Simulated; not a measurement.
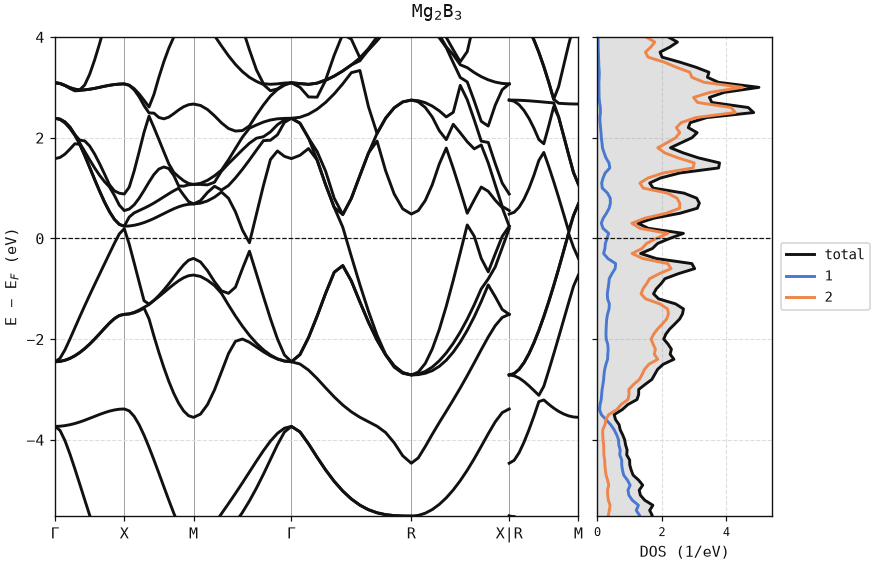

Band structure and density of states. Energies are counted from the Fermi level. The partial curves are projected on Löwdin-orthogonalised atomic shells.

Calculation on Mg2B3, space group Pm-3m, 5 atoms in the cell.

Method: DFT PBE, scalar-relativistic, plane waves, PAW, no spin polarisation, 10×10×10 k mesh.

Question: Assign each number in the legend. The candidates: B 2p, B 2s.

Answer: 1 is B 2s; 2 is B 2p.

Question: Metal, semiconductor or insulator?

Answer: A metal: 2 bands cross the Fermi level along this path.

The structure is an invented one, so it need not be a known or stable phase.

The PBE single point behind this (5 atoms in its input) took 31 s of wall time on one thread of Arm Neoverse V2, with a peak memory of 0.38 GiB. The host was shared, so the time is rough. The program was a development build.
